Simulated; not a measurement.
# Simulated STM of Pd(111)-(√3×√3)R30°-P, fcc site

Aim: Tersoff-Hamann images and vacuum spectra of Pd(111)-(√3×√3)R30°-P, fcc site.

Main program and level: unnamed code; plane-wave DFT, PBE-D3(BJ), built-in PAW, in the first sound run; inputs show where later runs differ.

## Step 1: Starting point

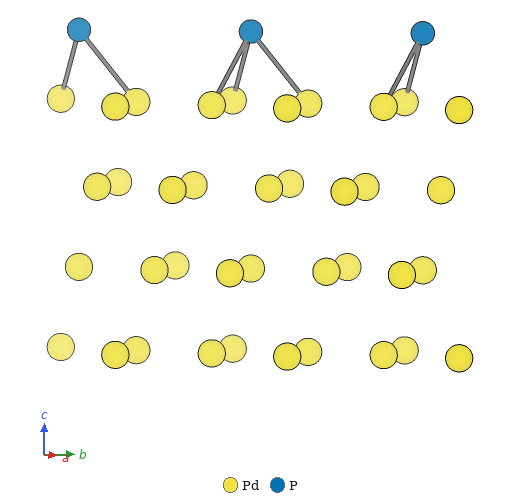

The cell as given, from the side, with the c axis up (palladium yellow, phosphorus blue). 1×2×1 cells are drawn. Bonds to atoms that aren't drawn are left out. Some periodic images of atoms are drawn too.

The cell holds 13 atoms: 12 Pd and 1 P. Its edges and angles: a = 4.764 Å, b = 4.764 Å, c = 25.680 Å, α = 90.0°, β = 90.0°, γ = 60.0°. Vacuum lies along c.

## Step 2: Relaxation

The structure is relaxed first, because levels and dipoles at a surface follow the positions of the outer atoms.

File input.yaml:

```yaml
crystal:
  lattice:
    - [4.7642575497, 0.0, 0.0]
    - [2.3821287749, 4.1259680682, 0.0]
    - [0.0, 0.0, 25.6797505889]
  atoms:
    - { symbol: Pd, position: [0.0, 0.0, 0.3310000995] }
    - { symbol: Pd, position: [0.33333333, 0.33333333, 0.3310000995] }
    - { symbol: Pd, position: [0.66666667, 0.66666667, 0.3310000995] }
    - { symbol: Pd, position: [0.0, 0.66666667, 0.4184578238] }
    - { symbol: Pd, position: [0.33333333, 0.0, 0.4184578238] }
    - { symbol: Pd, position: [0.66666667, 0.33333333, 0.4184578238] }
    - { symbol: Pd, position: [0.0, 0.33333333, 0.5059155481] }
    - { symbol: Pd, position: [0.33333333, 0.66666667, 0.5059155481] }
    - { symbol: Pd, position: [0.66666667, 0.0, 0.5059155481] }
    - { symbol: Pd, position: [0.0, 0.0, 0.5933732724] }
    - { symbol: Pd, position: [0.33333333, 0.33333333, 0.5933732724] }
    - { symbol: Pd, position: [0.66666667, 0.66666667, 0.5933732724] }
    - { symbol: P, position: [0.3333333333, 1.0, 0.6689999005] }
kpoints:
  mp_grid: { grid: [7, 7, 1] }
hamiltonian:
  xc: pbe
  dispersion: d3bj
scf:
  occupations: { method: fermi_dirac, width: 0.1 }
  convergence: { dr2_threshold: 1.0e-08 }
efield:
  axis: 3
  dipole_correction: true
  ramp_position: 0.97
  ramp_width: 0.06
relax:
  f_tol: 0.015
  max_steps: 90
  constraints: [{ sites: [0, 1, 2, 3, 4, 5] }]
output:
  write_potential: true
  write_density: true
  volumetric_format: npy
```

Started as:

```
> dft run input.yaml --threads 4 --pin off --max-ram 12288MiB --backend cpu --events-out ev --progress --plain --runs-dir out
```

The runs that follow: band densities for the images; another functional: hamiltonian.xc = "r2scan"; another functional: hamiltonian.xc = "rpbe"; the same run with other settings; A changed input. Settings of the main run: cutoff 420 eV, 18×18×1 k-mesh, Fermi-Dirac occupations, smearing width 0.05 eV, surface Pd(111)-(√3×√3)R30°-P, fcc site, biases (-0.3, -1, -2, 0.3, 1, 2) V, heights (3.5) Å, PAW set soft 2.

**Question.** What will these runs give for the filled states, sample bias -1 V, setpoint the mean density at 3.5 Å; and empty states, sample bias +0.3 V, setpoint the mean density at 3.5 Å?

An odd count of 221 valence electrons without spin polarisation leaves states at the Fermi level. The bright spots lie over P in the filled states and over P in the empty states, with corrugations from 0.44 to 0.75 Å. Between 3 and 5 Å the density falls as exp(−2κz) with κ from 1.07 to 1.37 Å⁻¹, so the current drops by a factor of 8.4 to 15 per ångström.

| Property | Result |
| --- | --- |
| work function | 5.01 eV |
| filled states, sample bias -0.3 V, setpoint the mean density at 3.5 Å | corrugation 0.72 Å, highest over P |
| filled states, sample bias -1 V, setpoint the mean density at 3.5 Å | corrugation 0.75 Å, highest over P |
| filled states, sample bias -2 V, setpoint the mean density at 3.5 Å | corrugation 0.74 Å, highest over P |
| empty states, sample bias +0.3 V, setpoint the mean density at 3.5 Å | corrugation 0.44 Å, highest over P |
| empty states, sample bias +1 V, setpoint the mean density at 3.5 Å | corrugation 0.52 Å, highest over P |
| empty states, sample bias +2 V, setpoint the mean density at 3.5 Å | corrugation 0.56 Å, highest over P |

The Tersoff-Hamann model takes an s-wave tip and leaves out forces between tip and sample. The in-plane cell was held at the value typed in, not relaxed. Spin-orbit coupling is left out, which matters for the bands of elements this heavy.

Measured cost of this study's runs, whether or not they are used above (PPd12, 13 atoms), all on 4 threads of Intel Xeon Platinum 8259CL at 2.50GHz (Skylake/Cascade Lake), shared host:

| run | level | k-mesh | cutoff | wall time |
| --- | --- | --- | --- | --- |
| relaxation of atoms | PBE-D3(BJ) | 7×7×1 | 420 eV | 71 s |
| SCF and DOS | PBE-D3(BJ) | 18×18×1 | 420 eV | 1.7 min |
| SCF | r2SCAN | 18×18×1 | 500 eV | 3.5 min |
| SCF | RPBE | 18×18×1 | 420 eV | 96 s |
| SCF (altered settings) | PBE-D3(BJ) | 4×4×1 | 420 eV | 12 s |
| SCF (altered settings) | PBE-D3(BJ) | 18×18×1 | 420 eV | 100 s |

[Logs are printed without paths, hosts, clocks, repeated set-up lines and the standing remarks that a program may print on its own settings, such as how far it seeks lower states.]

[Hosts, paths, dates, database ids (printed as entryN), source tags and the programs' standing remarks are cut or masked in the printed files.]
